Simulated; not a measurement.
# C3H10GaN: what the fields show

Input

```
crystal:
  periodic: [false, false, false]
  atoms:
    - {symbol: C, position_ang: [-1.225627, 0.380639, 1.966942]}
    - {symbol: N, position_ang: [-0.239030, -0.405592, 1.268882]}
    - {symbol: Ga, position_ang: [0.360504, -0.185797, -0.442483]}
    - {symbol: C, position_ang: [1.723735, -1.457251, -1.068557]}
    - {symbol: C, position_ang: [-0.434186, 1.303317, -1.455413]}
    - {symbol: H, position_ang: [-2.095985, -0.211803, 2.278850]}
    - {symbol: H, position_ang: [-0.821595, 0.867269, 2.864570]}
    - {symbol: H, position_ang: [-1.597783, 1.174389, 1.314407]}
    - {symbol: H, position_ang: [0.136502, -1.153391, 1.830595]}
    - {symbol: H, position_ang: [2.629465, -0.929138, -1.377686]}
    - {symbol: H, position_ang: [1.361206, -2.011604, -1.938164]}
    - {symbol: H, position_ang: [1.993792, -2.175836, -0.292687]}
    - {symbol: H, position_ang: [-0.243006, 2.255633, -0.954281]}
    - {symbol: H, position_ang: [-0.029700, 1.363934, -2.466834]}
    - {symbol: H, position_ang: [-1.518281, 1.185241, -1.528141]}
basis:
  gaussian: {orbitals: def2-TZVPP}
hamiltonian: {xc: pbe0, dispersion: d4}
output: {orbitals: {seedname: orbitals}}
```

Launched as:

```sh
dft run in.yaml --threads 2 --pin off --events-out ev --progress --plain --max-ram 32768MiB --backend cuda --devices 0, --max-vram 18GiB
```

Geometry: PBE0-D4/def2-TZVP.

Method: RKS PBE0-D4/def2-TZVPP.

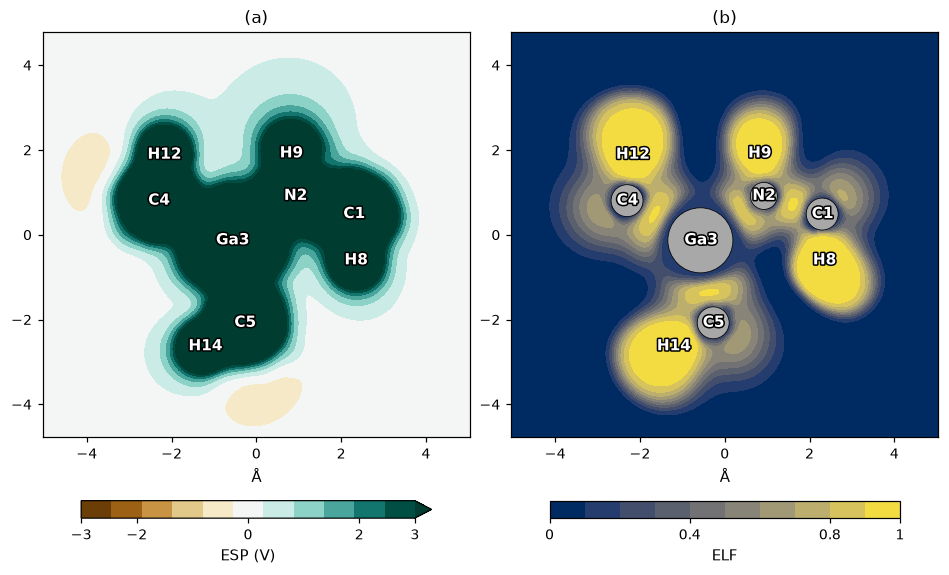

Figure 1. (a) electrostatic potential; (b) ELF on the plane of atoms Ga3, C5 and H14. Grey discs cover the atomic cores in the ELF map.

Question: What do the fields say about this system?

Answer: The section cuts through C, N, Ga and H sites.
C–N (1.44 Å): the ELF peaks at about 0.90 between the atoms: a covalent bond.
Ga–N (1.83 Å): the ELF peaks at about 0.85 in the valence shell of N, 0.6 Å from its nucleus, and is about 0.30 at the midpoint.
C–Ga (1.97 Å): the ELF peaks at about 0.90 in the valence shell of C, 0.7 Å from its nucleus, and is about 0.55 at the midpoint.
N–H (1.01 Å): the ELF climbs to about 1 towards the hydrogen, as it does in any bond to H; a covalent bond by its length.
C–H (1.09 Å): the ELF climbs to about 1 towards the hydrogen (an ordinary covalent bond to hydrogen).
In this plane, outside the dense part of the molecule, the potential is most negative (−0.4 V) near C5.

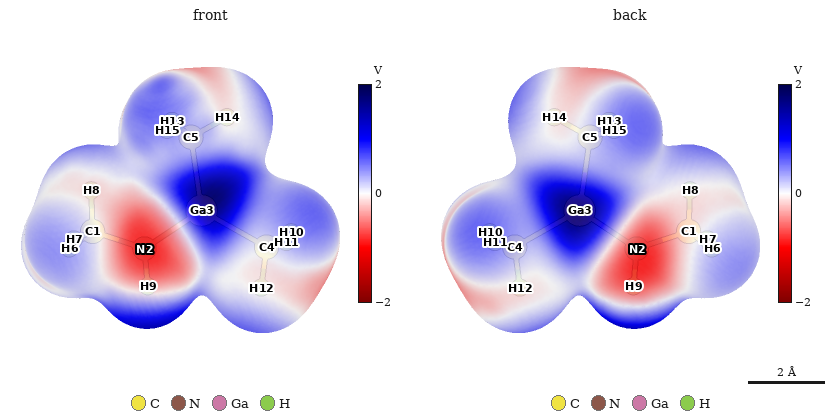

Figure 2. The molecular electrostatic potential painted on the density surface at 0.002 e/bohr³, seen from the front and from behind; the colour scale runs from red (negative) to blue (positive).

Question: Describe the electrostatic potential map.

Answer: The most negative region (about −0.9 V, or −21 kcal/mol for a unit charge) lies over N2, the most positive (about +1.8 V, or +42 kcal/mol for a unit charge) over Ga3.

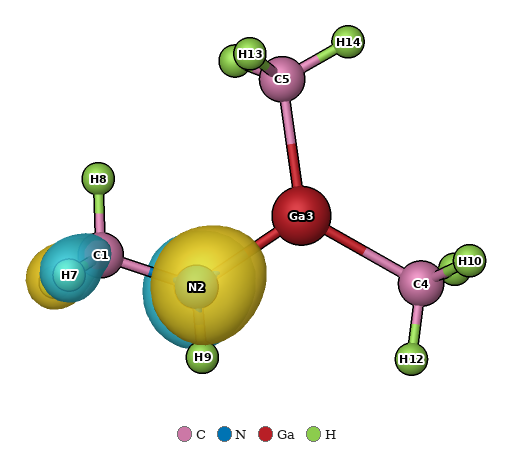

Figure 3. The HOMO at ±0.2 Å⁻³ᐟ² (yellow and cyan are the two phases), seen across its widest extent.

Question: Describe this orbital and give its energy.

Answer: It lies mainly on N2 (about 60 %), Ga3 (about 15 %) and C1 (about 10 %). Its energy is −6.35 eV.

A run of the PBE0-D4/def2-TZVPP single point behind this (15 atoms in its input) took 3.4 s (wall time) on one NVIDIA H100 GPU, with 2 threads of AMD EPYC 7R13. The host and GPU were shared with other jobs. The program was a development build.
